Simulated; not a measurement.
# Run report: CaCu₂Si₂, single-point calculation

The run: single-point calculation of CaCu₂Si₂ (5 atoms in the cell). Method and program: DFT, PBE, plane waves, PAW, no spin polarisation.

The structure was built on a prototype by a generator; it need not be a known phase. Figures and captions count atoms from 1; the log counts them from 0 in places.

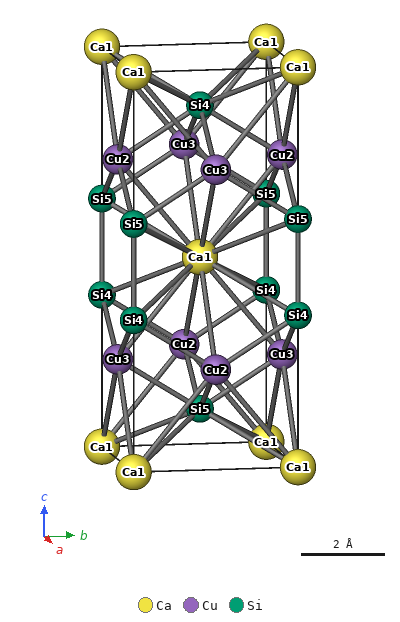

**Figure 1.** The input geometry (ball-and-stick view of the cell 2 times as large as that of the calculation, set on its symmetry axes, seen slightly off an axis; atoms are numbered from 1 in the order of the input). An atom can appear more than once, as a periodic image.

**The input**
```yaml
crystal:
  lattice:
    - [-2.03566621706, 2.03566621706, 4.923337459012]
    - [2.03566621706, -2.03566621706, 4.923337459012]
    - [2.03566621706, 2.03566621706, -4.923337459012]
  atoms:
    - { symbol: Ca, position: [-2.507731726335e-34, 3.974117227328e-34, 1.466385500993e-34] }
    - { symbol: Cu, position: [0.75, 0.25, 0.5] }
    - { symbol: Cu, position: [0.25, 0.75, 0.5] }
    - { symbol: Si, position: [0.3796226657418, 0.3796226657418, -5.395747347419e-34] }
    - { symbol: Si, position: [0.6203773342582, 0.6203773342582, -3.146711331532e-34] }
basis:
  ecutwfc: 420
  ecutrho_ratio: 6
kpoints:
  mp_grid: { grid: [8, 8, 8] }
hamiltonian:
  xc: pbe
scf:
  occupations: { method: gaussian, width: 0.05 }
output:
  forces: true
  stress: true
  write_density: true
  write_potential: true
  elf: true
  volumetric_format: npy
```

Run as:
```bash
dft run input.yaml --threads 4 --pin off --max-ram 8192MiB --backend cpu --events-out ev --progress --plain --runs-dir out
```

**Output**
```
Engine: dft, aarch64-unknown-linux-gnu
Pseudopotentials: kind: paw
Pseudopotential: Ca, paw, valence charge 10, recommended cutoff 420 eV (normal), Ca.paw
Pseudopotential: Cu, paw, valence charge 19, recommended cutoff 420 eV (normal), Cu.paw
Pseudopotential: Si, paw, valence charge 4, recommended cutoff 420 eV (normal), Si.paw
Functional definition: PBE
  parameter kappa = 0.804
  parameter beta = 0.06672455060314922
  exchange = pbe_x(kappa = kappa, mu = beta*pi^2/3)
  correlation = pbe_c(beta = beta)
Crystal: 5 atoms, lattice volume = 81.608 Å³
Basis set: ecut = 420 eV, 1637 PW (Γ), exchange–correlation on 96×96×96 points (8 copies of the dense FFT grid, shifted against one another)
Bands: 34, of which v1, the nominal top of the filled ones, is band 28 counted from 1 (27 counted from 0)
Symmetry: 16 space group operations
Space group: I4/mmm (ITA 139), of the structure as read, at distance tolerance 4.3e-5 Å
k-points: 59 of 512
Non-local potential: Ca, projectors of the file, l = 0: 3, l = 1: 2, l = 2: 2
Non-local potential: Cu, projectors of the file, l = 0: 3, l = 1: 2, l = 2: 3, l = 3: 1
Non-local potential: Si, projectors of the file, l = 0: 2, l = 1: 2, l = 2: 2
PAW form: soft (Blöchl's): semilocal exchange-correlation on the pseudo side does not see the compensation charge
PAW one-centre angular grid: Ca, 110 points (default); XC on 64 Gauss nodes
PAW one-centre angular grid: Cu, 590 points (default); XC on 64 Gauss nodes
PAW one-centre angular grid: Si, 110 points (default); XC on 64 Gauss nodes
Initial density: superposition of atomic densities (neutral atoms: chi_scale 0, normalization atom), corrected by the library's trained network
Initial wavefunctions: pseudopotential atomic-orbital guess
Functional: x = pbe(κ = 0.804, μ = 0.2195149727645171), c = pbe(β = 0.06672455060314922)
SCF iter   1: F=—  HF=-16340.874096 eV  |F-HF|=—  |Δ(HF+E_count)|=         —  Δρ=2.17e-3  dr2=4.67e-3  ethr=1.77e-3  ⟨swp⟩=7.5  Hψ=9263  notcnv=0  defer=11
preconditioner: auto → Kerker (q_TF=auto, 2.562 Å⁻¹)  [metal: Δε(μ)=0.048 eV  Ē_g=9.866 eV  σ=0.050 eV  W_gap=0.49  n_scr=32 (ndim 8)  ℏωp=25.3 eV  f_vac=0.000  D(μ)=1.39/eV (n_scr^D=10)]
SCF iter   2: F=—  HF=-16340.874539 eV  |F-HF|=—  |Δ(HF+E_count)|=   4.43e-4  Δρ=9.13e-4  dr2=4.31e-4  ethr=8.34e-6  ⟨swp⟩=2.0  Hψ=3598  notcnv=0  defer=27
SCF iter   3: F=—  HF=-16340.874487 eV  |F-HF|=—  |Δ(HF+E_count)|=   5.29e-5  Δρ=4.45e-4  dr2=2.25e-4  ethr=7.70e-7  ⟨swp⟩=2.0  Hψ=2740  notcnv=0  defer=27
SCF iter   4: F=—  HF=-16340.874489 eV  |F-HF|=—  |Δ(HF+E_count)|=   2.81e-6  Δρ=2.12e-4  dr2=5.59e-5  ethr=4.01e-7  ⟨swp⟩=1.3  Hψ=1933  notcnv=0  defer=27
SCF iter   5: F=—  HF=-16340.874463 eV  |F-HF|=—  |Δ(HF+E_count)|=   2.62e-5  Δρ=5.90e-5  dr2=3.98e-6  ethr=9.98e-8  ⟨swp⟩=2.2  Hψ=2846  notcnv=0  defer=27
SCF iter   6: F=—  HF=-16340.874463 eV  |F-HF|=—  |Δ(HF+E_count)|=   3.03e-7  Δρ=1.75e-5  dr2=3.34e-7  ethr=7.11e-9  ⟨swp⟩=2.0  Hψ=2655  notcnv=0  defer=27
SCF iter   7: F=-16340.874464 eV  HF=-16340.874464 eV  |F-HF|=4.52e-9  |Δ(HF+E_count)|=   1.82e-8  Δρ=2.30e-6  dr2=7.40e-9  ethr=1.79e-10  ⟨swp⟩=11.6  Hψ=13277  notcnv=0
SCF 1 converged in 7 iterations: F = -16340.874464 eV  dr2 = 7.40e-9
  greatest PAW one-centre occupation: 1.000 electrons in one spin orbital (limit 2), on the Cu atom at site 2 (counted from 0), in its partial waves of l = 0
```

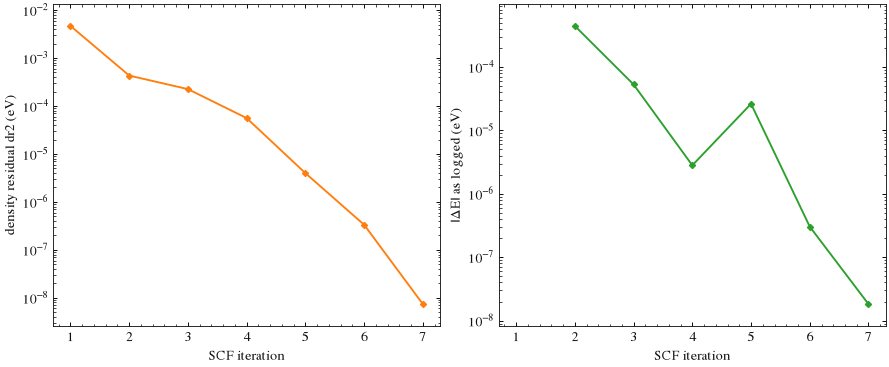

**Figure 2.** Convergence of the self-consistent field: density residual dr2 and size of the energy change against the SCF iteration. The residual falls at every step.

```
SCF converged after 7 iterations
Free energy (F): -16340.874464 eV
Harris-Foulkes:  -16340.874464 eV  (|F-HF|=4.52e-9)
Internal energy: -16340.872612 eV  (E = F + TS)
E sigma→0 (E₀):  -16340.873538 eV
Entropy (-TS):   -0.001852 eV (-0.370 meV/atom)
Fermi energy:    10.966092 eV
--- Per-component energies (eV) ---
  E_band       = -1016.718676
  E_kinetic    = 960.574785
  E_local      = -12017.097775  (includes V_loc(G=0)·N_el)
  E_nonlocal   = 887.965388
  E_hartree    = 5307.316073
  E_xc         = -429.330884
  E_vxc        = -499.370866  (∫ρ·V_xc dr)
  E_paw        = -5204.180353  (= ΣΔE_a)
  E_vpaw       = -963.424187  (= ΣTr[D̂ρ^β])
  E_aug_tail   = 0.000285  (compensation charges beyond the density's cutoff)
  E_ewald      = -5846.120130
  E_smearing   = -0.001852  (= −TS)
  E_closure    = -0.000000  (closes the sum)
  Σ components = -16340.874464   (vs F -16340.874464, Δ=0.00e0)
--- Forces (eV/Å), atoms counted from 1 ---
  atom   1  Ca    -0.00000000     0.00000000     0.00000000
  atom   2  Cu     0.00000000     0.00000000     0.00000000
  atom   3  Cu     0.00000000     0.00000000     0.00000000
  atom   4  Si     0.00000000     0.00000000    -0.00088202
  atom   5  Si     0.00000000     0.00000000     0.00088202
  max |Σ_I F_I| component: 4.16e-17 eV/Å
--- Stress (GPa, compression-positive) ---
        0.394821       0.000000       0.000000
        0.000000       0.394821       0.000000
       -0.000000       0.000000       0.371220
  P = ⅓ Tr σ = 0.3870 GPa (3.870 kbar)
--- Band table (eV; the first three rows and the last of 59) ---
  k-point 0: bands = ["-102.2133", "-102.2118", "-59.5891", "-59.5870", "-59.5722", "-59.5722", "-59.5601", "-59.5601", "-29.3504", "-10.4257", "-10.3916", "-10.3916", "0.2498", "4.3363", "5.4078", "6.8212", "6.8212", "6.9758", "7.6654", "7.6749", "7.6749", "7.8468", "8.0511", "8.2002", "8.4580", "9.7115", "9.7115", "11.6587", "11.8659", "11.8659", "13.4513", "14.3929", "14.8418", "15.2129"]
  k-point 1: bands = ["-102.2132", "-102.2119", "-59.5889", "-59.5871", "-59.5723", "-59.5702", "-59.5620", "-59.5600", "-29.3494", "-10.4234", "-10.4031", "-10.4002", "0.4914", "4.3066", "5.5677", "6.6555", "6.8875", "7.0660", "7.3618", "7.5619", "7.8100", "7.9788", "8.1006", "8.1239", "8.1520", "9.3687", "9.5063", "10.5059", "11.0621", "13.3808", "14.5203", "14.7202", "15.0463", "15.8960"]
  k-point 2: bands = ["-102.2129", "-102.2122", "-59.5886", "-59.5875", "-59.5727", "-59.5667", "-59.5656", "-59.5596", "-29.3470", "-10.4271", "-10.4209", "-10.4182", "1.1228", "4.2594", "5.6946", "6.5958", "6.7821", "7.0671", "7.2286", "7.2477", "7.7192", "7.8277", "7.8677", "7.9554", "8.3801", "9.1467", "9.2843", "9.5889", "10.2798", "14.6748", "15.0080", "15.1402", "15.2355", "15.7613"]
  k-point 58: bands = ["-102.2133", "-102.2118", "-59.5891", "-59.5870", "-59.5721", "-59.5721", "-59.5601", "-59.5601", "-29.3502", "-10.4356", "-10.3918", "-10.3918", "1.6062", "1.6318", "6.1377", "6.8956", "6.8956", "6.9889", "7.2920", "7.5679", "7.5679", "7.6509", "8.0532", "8.4580", "9.3508", "9.3508", "11.2287", "11.3810", "13.2533", "13.7545", "13.7545", "14.3084", "14.8044", "15.6251"]
```

**File v_z.tsv**
```
# z_ang	v_es[eV]	v_tot[eV]
# format = dft-planar-average/11
# xc	pbe
# density_cutoff_ev	2520
# datasets	Ca=:simpson_from_first_knot:soft	Cu=:simpson_from_first_knot:soft	Si=:simpson_from_first_knot:soft
# lattice	-2.035666217	2.035666217	4.923337459
# lattice	2.035666217	-2.035666217	4.923337459
# lattice	2.035666217	2.035666217	-4.923337459
# sites	5
# site	20	0.000000000	-0.000000000	-0.000000000
# site	29	0.000000000	2.035666217	2.461668730
# site	29	2.035666217	0.000000000	2.461668730
# site	14	-0.000000000	-0.000000000	3.738020981
# site	14	-0.000000000	-0.000000000	6.108653937
0.000000	-5.041904e-1	-1.201001e1
0.118818	-4.230610e-1	-1.191244e1
0.237636	-1.824847e-1	-1.162370e1
0.356453	2.092818e-1	-1.115329e1
0.475271	7.383111e-1	-1.051463e1
0.594089	1.385387e0	-9.728374e0
0.712907	2.126265e0	-8.826610e0
0.831725	2.930602e0	-7.852661e0
0.950543	3.754190e0	-6.864839e0
1.069360	4.541619e0	-5.933059e0
1.188178	5.238323e0	-5.125907e0
1.306996	5.797681e0	-4.496598e0
1.425814	6.185992e0	-4.071644e0
1.544632	6.388505e0	-3.850944e0
1.663450	6.415385e0	-3.816179e0
1.782267	6.302337e0	-3.934559e0
1.901085	6.100837e0	-4.158406e0
2.019903	5.860020e0	-4.435659e0
2.138721	5.613312e0	-4.729588e0
2.257539	5.383053e0	-5.020998e0
2.376357	5.184822e0	-5.295861e0
2.495174	5.026509e0	-5.534127e0
2.613992	4.912016e0	-5.711179e0
2.732810	4.842903e0	-5.814414e0
2.851628	4.819837e0	-5.847242e0
2.970446	4.842903e0	-5.814414e0
3.089264	4.912016e0	-5.711179e0
3.208081	5.026509e0	-5.534127e0
3.326899	5.184822e0	-5.295861e0
3.445717	5.383053e0	-5.020998e0
3.564535	5.613312e0	-4.729588e0
3.683353	5.860020e0	-4.435659e0
3.802170	6.100837e0	-4.158406e0
3.920988	6.302337e0	-3.934559e0
4.039806	6.415385e0	-3.816179e0
4.158624	6.388505e0	-3.850944e0
4.277442	6.185992e0	-4.071644e0
4.396260	5.797681e0	-4.496598e0
4.515077	5.238323e0	-5.125907e0
4.633895	4.541619e0	-5.933059e0
4.752713	3.754190e0	-6.864839e0
4.871531	2.930602e0	-7.852661e0
4.990349	2.126265e0	-8.826610e0
5.109167	1.385387e0	-9.728374e0
5.227984	7.383111e-1	-1.051463e1
5.346802	2.092818e-1	-1.115329e1
5.465620	-1.824847e-1	-1.162370e1
5.584438	-4.230610e-1	-1.191244e1
```

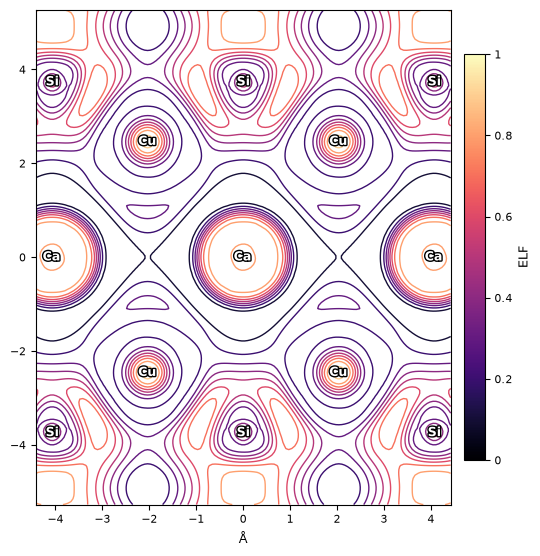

**Figure 3.** Electron localisation function on the (100) plane of the conventional cell. Cu–Si (2.40 Å): the ELF is about 0.50 at the midpoint. Ca–Cu (3.19 Å): the ELF is about 0.15 at the midpoint (no shared electron pair). The strong features right at Ca and Cu lie inside the PAW spheres (semicore, d or f shells) and say nothing about bonding. In a PAW calculation such maps are meaningful between the atoms, not at the nuclei.

**Key numbers**

```csv
quantity,value
outcome,converged
space group (tolerance 0.01 Å),I4/mmm (139)
electrons treated,56
free energy,−16340.8745 eV
Fermi energy,10.966 eV
pressure,0.39 GPa
largest force (length of the vector),0.001 eV/Å
hardware,"4 threads of Arm Neoverse V1, 24 GiB of memory available, shared host"
wall time,4 s (CPU time 15 s)
peak memory,0.53 GiB
```

Settings chosen away from the usual ones: basis.ecutrho_ratio = 6.
